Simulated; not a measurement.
Nudged elastic band, with input and output: GeH3ClO2

GeH3ClO2, computed with RHF/def2-SVP.

One setting was made poor on purpose. It belongs to a series of runs on one base structure; here: band between the two ends.

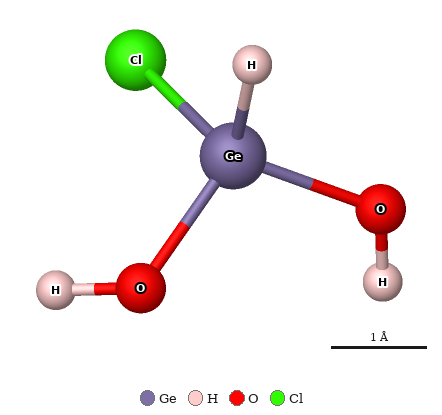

**Figure 1.** The input geometry (ball-and-stick view, seen at a tilt). Sticks mark near contacts.

Input:
```yaml
crystal:
  periodic: [false, false, false]
  atoms:
    - { symbol: Ge, position_ang: [0.222906, -0.09911, 0.553987] }
    - { symbol: H, position_ang: [0.006949, 0.282496, 1.999466] }
    - { symbol: O, position_ang: [1.928449, -0.238796, 0.266992] }
    - { symbol: H, position_ang: [2.203491, -0.680474, -0.522991] }
    - { symbol: Cl, position_ang: [-0.634157, 1.414311, -0.731027] }
    - { symbol: O, position_ang: [-0.528686, -1.605126, 0.097698] }
    - { symbol: H, position_ang: [-1.32205, -1.568201, -0.415027] }
basis:
  gaussian: { orbitals: def2-SVP }
hamiltonian:
  xc: hf
neb:
  order_check: false
  images: 7
  f_tol: 0.05
  max_iterations: 60
  initial_path: linear
  final_atoms:
    - { symbol: Ge, position_ang: [-0.69916191, 0.36669737, 0.67591043] }
    - { symbol: H, position_ang: [1.44585697, -1.13230854, 0.35796357] }
    - { symbol: O, position_ang: [1.50494544, -0.28791398, 0.7938088] }
    - { symbol: H, position_ang: [2.03785849, 0.26540729, 0.23433086] }
    - { symbol: Cl, position_ang: [-0.07451067, 1.41577964, -1.21655754] }
    - { symbol: O, position_ang: [-0.87405298, -1.27139808, -0.02752831] }
    - { symbol: H, position_ang: [-1.46403334, -1.8511637, 0.4311702] }
```

Hardware: 1 thread of Arm Neoverse V2, 24 GiB of memory available, shared host.

Command:
```bash
dft run input.yaml --threads 1 --pin off --max-ram 2048MiB --backend cpu --events-out ev --progress --plain --runs-dir out
```

The program's output:
```
Engine: dft, aarch64-unknown-linux-gnu
Functional definition: HF
  exchange = exact_x
  correlation = 0
950 factors; integrals over basis functions are off by at most 2.9e-4 eV
mean field evaluation 1: about -73083.4531 eV, gradient 4.4e1 eV
mean field evaluation 2: about -73083.4933 eV, gradient 4.5e1 eV
mean field evaluation 4: about -73087.2456 eV, gradient 2.6e0 eV
mean field evaluation 8: about -73087.2723 eV, gradient 9.8e-5 eV
mean field -73087.27229763 eV, -2685.9077166054 hartree, gradient 1.1e-5 eV, S^2 0.000000; 0 other end points of the search recorded, 0 dependent functions left out
the calculation of the forces begins
reference -73087.27229763 eV, -2685.9077166054 hartree; 34, 34 occupied and 59, 59 virtual orbitals, 950 factors
954 factors; integrals over basis functions are off by at most 1.0e-3 eV
mean field evaluation 16: about -73086.6954 eV, gradient 1.1e0 eV
mean field -73086.70568858 eV, -2685.8868941067 hartree, gradient 2.5e-5 eV, S^2 0.000000; 0 other end points of the search recorded, 0 dependent functions left out
[... from here on the field's lines of each further geometry are left out, up to the last ...]
NEB iter   1: max|band force component| = 2.379e1 eV/Å  barrier→ = 10.4951 eV  barrier← = 9.9285 eV  Δτ_max = 0.1976 Å  (308 SCF iters)
NEB iter   2: max|band force component| = 7.213e0 eV/Å  barrier→ = 4.7864 eV  barrier← = 4.2198 eV  Δτ_max = 0.1991 Å  (265 SCF iters)
NEB iter   3: max|band force component| = 3.649e0 eV/Å  barrier→ = 3.7594 eV  barrier← = 3.1928 eV  Δτ_max = 0.2000 Å  (256 SCF iters)
NEB iter   4: max|band force component| = 1.732e0 eV/Å  barrier→ = 2.9162 eV  barrier← = 2.3496 eV  Δτ_max = 0.2000 Å  (243 SCF iters)
NEB iter   5: max|band force component| = 1.557e0 eV/Å  barrier→ = 2.6253 eV  barrier← = 2.0587 eV  Δτ_max = 0.1022 Å  (229 SCF iters)
NEB iter   6: max|band force component| = 2.759e0 eV/Å  barrier→ = 2.6331 eV  barrier← = 2.0665 eV  Δτ_max = 0.0500 Å  (229 SCF iters)
NEB iter   7: max|band force component| = 6.834e-1 eV/Å  barrier→ = 2.4925 eV  barrier← = 1.9259 eV  Δτ_max = 0.1005 Å  (239 SCF iters)
NEB iter   8: max|band force component| = 7.883e-1 eV/Å  barrier→ = 2.5889 eV  barrier← = 2.0223 eV  Δτ_max = 0.0502 Å  (229 SCF iters)
NEB iter   9: max|band force component| = 3.329e0 eV/Å  barrier→ = 2.6945 eV  barrier← = 2.1279 eV  CI = image 3  Δτ_max = 0.1017 Å  (236 SCF iters)
NEB iter  10: max|band force component| = 3.168e0 eV/Å  barrier→ = 2.8824 eV  barrier← = 2.3157 eV  CI = image 3  Δτ_max = 0.1996 Å  (235 SCF iters)
NEB iter  11: max|band force component| = 2.243e0 eV/Å  barrier→ = 3.4139 eV  barrier← = 2.8473 eV  CI = image 3  Δτ_max = 0.2000 Å  (249 SCF iters)
NEB iter  12: max|band force component| = 2.453e0 eV/Å  barrier→ = 3.5875 eV  barrier← = 3.0209 eV  CI = image 3  Δτ_max = 0.1003 Å  (245 SCF iters)
NEB iter  13: max|band force component| = 3.643e-1 eV/Å  barrier→ = 3.5902 eV  barrier← = 3.0235 eV  CI = image 3  Δτ_max = 0.0704 Å  (245 SCF iters)
NEB iter  14: max|band force component| = 1.450e-1 eV/Å  barrier→ = 3.5775 eV  barrier← = 3.0109 eV  CI = image 3  Δτ_max = 0.0439 Å  (237 SCF iters)
NEB iter  15: max|band force component| = 7.770e-2 eV/Å  barrier→ = 3.5743 eV  barrier← = 3.0077 eV  CI = image 3  Δτ_max = 0.0244 Å  (231 SCF iters)
NEB iter  16: max|band force component| = 7.579e-2 eV/Å  barrier→ = 3.5734 eV  barrier← = 3.0068 eV  CI = image 3  Δτ_max = 0.0201 Å  (230 SCF iters)
NEB iter  17: max|band force component| = 5.042e-2 eV/Å  barrier→ = 3.5730 eV  barrier← = 3.0063 eV  CI = image 3  Δτ_max = 0.0102 Å  (216 SCF iters)
the calculation of the forces begins
reference -73086.66558347 eV, -2685.8854202712 hartree; 34, 34 occupied and 59, 59 virtual orbitals, 953 factors
950 factors; integrals over basis functions are off by at most 1.3e-3 eV
mean field evaluation 1024: about -73083.6995 eV, gradient 2.7e-4 eV
mean field -73083.69953412 eV, -2685.7764199682 hartree, gradient 2.2e-5 eV, S^2 0.000000; 1 other end points of the search recorded, 0 dependent functions left out
the calculation of the forces begins
reference -73083.69953412 eV, -2685.7764199682 hartree; 34, 34 occupied and 59, 59 virtual orbitals, 950 factors
NEB iter  18: max|band force component| = 2.631e-2 eV/Å  barrier→ = 3.5728 eV  barrier← = 3.0062 eV  CI = image 3  Δτ_max = 0.0000 Å  (468 SCF iters)
```

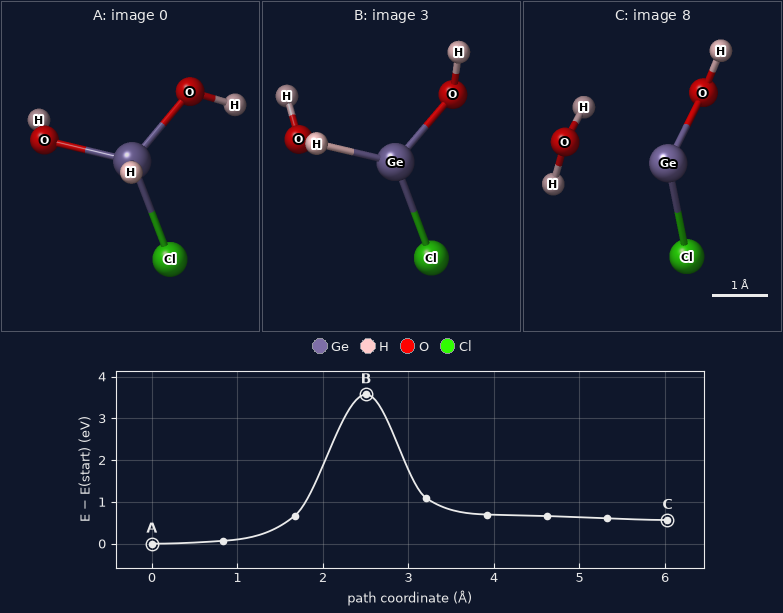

**Figure 2.** Images of the last band (counted from 0; ball-and-stick, seen at a tilt) above the energy along the path; the line is a cubic interpolation that uses the forces. The highest image is number 3, 3.573 eV above the start and 3.006 eV above the end (the climbing image); the end lies 0.567 eV above the start. The path is 6.03 Å long. The band converged in 18 iterations.

```
Total energy: -73083.69953412 eV, -2685.7764199682 hartree
Atom 0 at    -0.215070     0.185706     0.126678 Å, force     0.005742     0.008842    -0.017612 eV/Å
Atom 1 at     0.550662     0.330075     1.561721 Å, force     0.001399     0.003729     0.015159 eV/Å
Atom 2 at     1.578615    -0.122020     0.776583 Å, force    -0.012043    -0.021250    -0.010916 eV/Å
Atom 3 at     1.985635    -0.982345     0.829233 Å, force     0.007741     0.011441     0.005234 eV/Å
Atom 4 at    -0.040051     1.370656    -1.663841 Å, force     0.000727     0.005454    -0.001136 eV/Å
Atom 5 at    -0.771572    -1.354684    -0.498406 Å, force    -0.012152    -0.006149     0.026654 eV/Å
Atom 6 at    -1.211318    -1.922288     0.117130 Å, force     0.008585    -0.002065    -0.017383 eV/Å
Dipole moment:    -0.141195    -0.470279     0.662797 e Å
this run last wrote the band of iteration 18 to [file]
```

The last band as extended XYZ (Å, eV, eV/Å):
```
7
Properties=species:S:1:pos:R:3:forces:R:3 image=0 energy=-73087.27230
Ge    0.2229   -0.0991    0.5540   -0.0011   0.0067   0.0022
H     0.0069    0.2825    1.9995   -0.0008   0.0017  -0.0017
O     1.9284   -0.2388    0.2670    0.0007  -0.0043  -0.0040
H     2.2035   -0.6805   -0.5230    0.0015   0.0033   0.0030
Cl   -0.6342    1.4143   -0.7310    0.0015  -0.0031   0.0026
O    -0.5287   -1.6051    0.0977   -0.0017  -0.0054  -0.0058
H    -1.3220   -1.5682   -0.4150   -0.0001   0.0011   0.0036
7
Properties=species:S:1:pos:R:3:forces:R:3 image=1 energy=-73087.20339
Ge    0.1891    0.0010    0.3788    0.0265  -0.0123   0.0227
H    -0.1918    0.2735    1.8199   -0.1008   0.0314   0.0038
O     1.9120   -0.1340    0.2158    0.0284  -0.0008   0.0069
H     2.2356   -0.9729   -0.0775    0.0130  -0.0024  -0.0880
Cl   -0.5061    1.6269   -0.8437    0.0044  -0.0170   0.0235
O    -0.4473   -1.5005   -0.2397    0.0927  -0.0613   0.0451
H    -1.3146   -1.7889   -0.0045   -0.0642   0.0623  -0.0139
7
Properties=species:S:1:pos:R:3:forces:R:3 image=2 energy=-73086.60316
Ge    0.0787    0.0688    0.2362    0.9017  -0.2298  -0.0344
H     0.0735    0.3185    1.7227   -1.5960   0.4292   0.3009
O     1.8102   -0.1591    0.3194    0.4983  -0.1290  -0.9576
H     2.1263   -1.0190    0.5362    0.1435  -0.2010  -0.0735
Cl   -0.3246    1.5867   -1.2166    0.0105   0.0475   0.4172
O    -0.7720   -1.2972   -0.4424    0.0157   0.0803   0.2199
H    -1.1152   -1.9936    0.0937    0.0263   0.0028   0.1276
7
Properties=species:S:1:pos:R:3:forces:R:3 image=3 energy=-73083.69953
Ge   -0.2151    0.1857    0.1267    0.0057   0.0088  -0.0176
H     0.5507    0.3301    1.5617    0.0014   0.0037   0.0152
O     1.5786   -0.1220    0.7766   -0.0120  -0.0213  -0.0109
H     1.9856   -0.9823    0.8292    0.0077   0.0114   0.0052
Cl   -0.0401    1.3707   -1.6638    0.0007   0.0055  -0.0011
O    -0.7716   -1.3547   -0.4984   -0.0122  -0.0061   0.0267
H    -1.2113   -1.9223    0.1171    0.0086  -0.0021  -0.0174
7
Properties=species:S:1:pos:R:3:forces:R:3 image=4 energy=-73086.18619
Ge   -0.5436    0.3204   -0.0962   -0.8115   0.2687  -0.2541
H     0.9446    0.3055    1.6439    0.9852  -0.4198   0.3635
O     1.4562   -0.0210    0.9065   -0.2092   0.2054   0.1594
H     1.7818   -0.8999    1.0818   -0.2258   0.2049   0.0714
Cl    0.2801    1.0513   -1.9937    0.1356  -0.1272  -0.2078
O    -0.7339   -1.4092   -0.4545    0.1143  -0.0868  -0.0222
H    -1.3083   -1.8420    0.1614    0.0114  -0.0452  -0.1102
7
Properties=species:S:1:pos:R:3:forces:R:3 image=5 energy=-73086.57452
Ge   -0.6641    0.4498   -0.2411   -0.0304   0.0144  -0.0059
H     1.2665    0.1557    1.9420    0.0448  -0.0220   0.0439
O     1.2907    0.0308    1.0038   -0.0226   0.0212   0.0070
H     1.5692   -0.8625    0.8377   -0.0211   0.0215  -0.0428
Cl    0.5968    0.7971   -2.0328    0.0183  -0.0303   0.0043
O    -0.7428   -1.3303   -0.3778    0.0094  -0.0036   0.0006
H    -1.4394   -1.7354    0.1173    0.0016  -0.0012  -0.0070
7
Properties=species:S:1:pos:R:3:forces:R:3 image=6 energy=-73086.61045
Ge   -0.5583    0.6311   -0.1512   -0.0028  -0.0011  -0.0019
H     1.2056   -0.5084    1.9223   -0.0168  -0.0309  -0.0024
O     1.3249   -0.1137    1.0693   -0.0024   0.0086   0.0085
H     1.7513   -0.7615    0.5199    0.0267   0.0379  -0.0230
Cl    0.8647    0.7308   -1.8674    0.0119  -0.0193   0.0061
O    -0.9662   -1.0936   -0.3485   -0.0070   0.0005   0.0079
H    -1.7451   -1.3796    0.1047   -0.0097   0.0043   0.0048
7
Properties=species:S:1:pos:R:3:forces:R:3 image=7 energy=-73086.66558
Ge   -0.3717    0.7813    0.0347    0.0020  -0.0013  -0.0008
H     1.0212   -1.1703    1.5087   -0.0271  -0.0312  -0.0370
O     1.3503   -0.3815    1.0969   -0.0047   0.0044   0.0093
H     1.9153   -0.6660    0.3864    0.0293   0.0461   0.0034
Cl    1.0169    0.7222   -1.7334    0.0086  -0.0219   0.0003
O    -1.0971   -0.8317   -0.2088    0.0000  -0.0038   0.0178
H    -1.9580   -0.9489    0.1646   -0.0080   0.0078   0.0069
7
Properties=species:S:1:pos:R:3:forces:R:3 image=8 energy=-73086.70569
Ge   -0.3027    0.8180    0.1491    0.0048  -0.0020  -0.0079
H     0.9215   -1.3925    0.9002   -0.0037   0.0012  -0.0007
O     1.3155   -0.5411    1.0628    0.0067  -0.0034  -0.0039
H     2.1046   -0.5060    0.5344   -0.0043   0.0025   0.0060
Cl    0.9502    0.7102   -1.7192   -0.0047   0.0028   0.0047
O    -1.1361   -0.7546   -0.0533    0.0014  -0.0050  -0.0003
H    -1.9761   -0.8289    0.3751   -0.0002   0.0038   0.0020
```

Summary:

```json
{"quantity": "outcome", "value": "converged"}
{"quantity": "highest image above the start", "value": "3.573 eV"}
{"quantity": "highest image above the end", "value": "3.006 eV"}
{"quantity": "wall time", "value": "4.1 min"}
{"quantity": "peak memory", "value": "0.19 GiB"}
```

Remarks:

A deliberately poor setting: straight start. Whether the highest image is a saddle point, and of what order, was not checked.
